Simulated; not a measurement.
# States layer by layer in Se/W(110)

The density of states of Se/W(110), projected onto the atoms of each layer (PBE, 6 × 6 k-points in the plane). Symbols along the top name the layers, the dashed line is the Fermi level. The brightest or darkest 1 % of values share one colour.

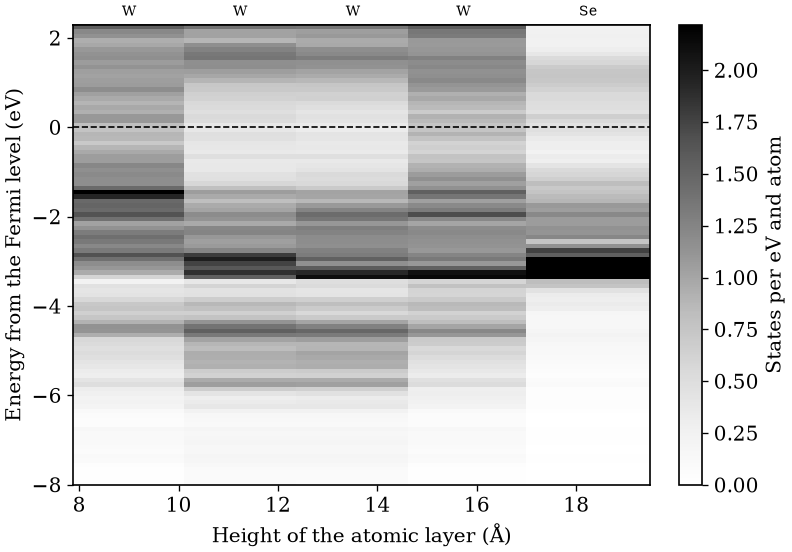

The filled Se states in this window gather around −3.0 eV: 58 % of them lie within 0.75 eV of it. Within 1 eV of the Fermi level the W layer at 9.0 Å has the most states, 0.98 per eV and atom, and several layers, among them the Se one at 18.2 Å, the fewest, 0.46. There is one Se atom to 28.2 Å² of surface. Se sits on the upper face alone, on top of metal atoms; whether it would rather sit elsewhere isn't told here. The lower face is bare. Only some of the empty bands were computed, so the map stops below the last of them and may lack states near its top. Spin–orbit coupling is left out.

The run (relaxation of atoms and DOS, PBE, W16Se, 17 atoms, k-mesh 6×6×1, cutoff 420 eV) took 5.2 min on 4 threads of Arm Neoverse V2, shared host.
